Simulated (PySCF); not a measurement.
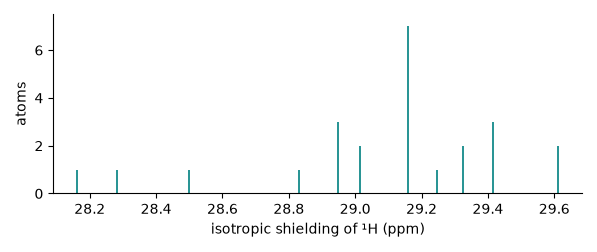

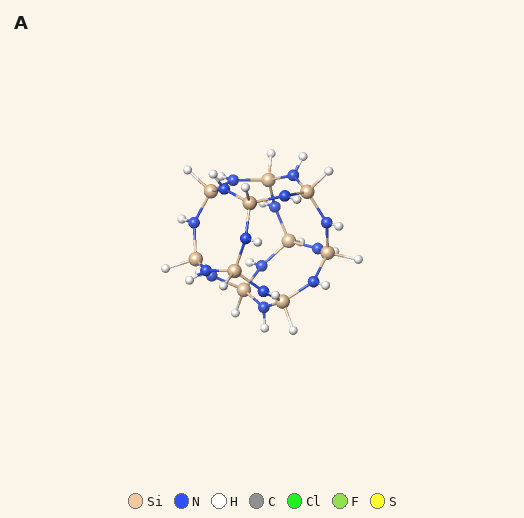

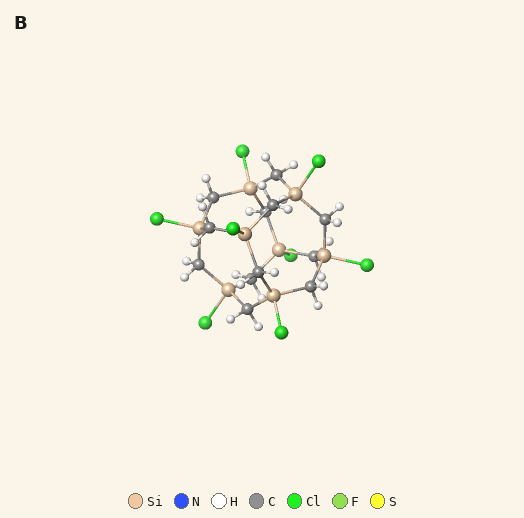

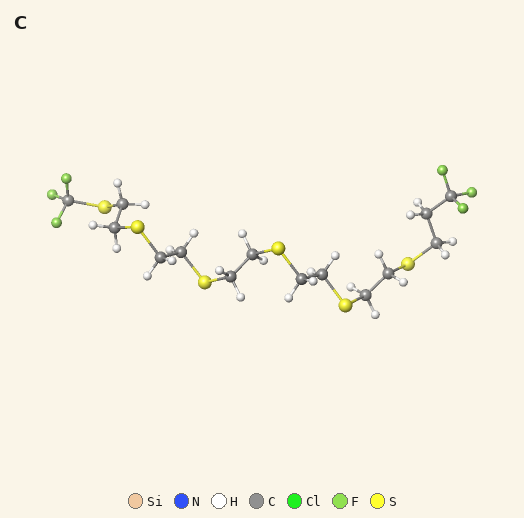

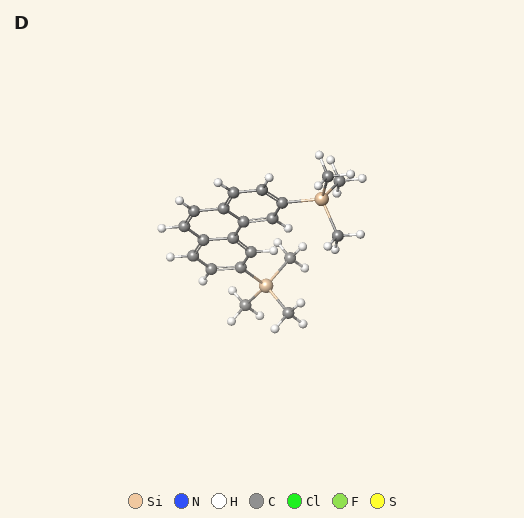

The sticks are computed shieldings of one of the molecules, for one fixed geometry (GFN2-xTB) without averaging over rotations. Low shielding means a high chemical shift. Method: GIAO KT3/pcSseg-1 NMR shielding, non-relativistic, gas phase (PySCF 2.14.0).

**Which molecule gives this pattern?**

C, `FC(F)(F)CCSCCSCCSCCSCCSCCSC(F)(F)F`. Its 24 H atoms give lines at 28.16, 28.28, 28.50, 28.83, 28.95 (3 atoms), 29.02 (2 atoms), 29.16 (7 atoms), 29.25, 29.32 (2 atoms), 29.42 (3 atoms), 29.61 (2 atoms) ppm.

The geometry is semi-empirical. Around Si such bond lengths and angles can be off by a tenth of an ångström or more and by several degrees, and values that hang on the shape move with them.

Cost: 4 timed runs behind this (KT3/pcSseg-1 NMR shielding; inputs of 48 to 52 atoms) took 56 to 97 s of wall time each, on 1 to 2 threads of various AMD EPYC and Arm Neoverse processors. The hosts were shared with other jobs.
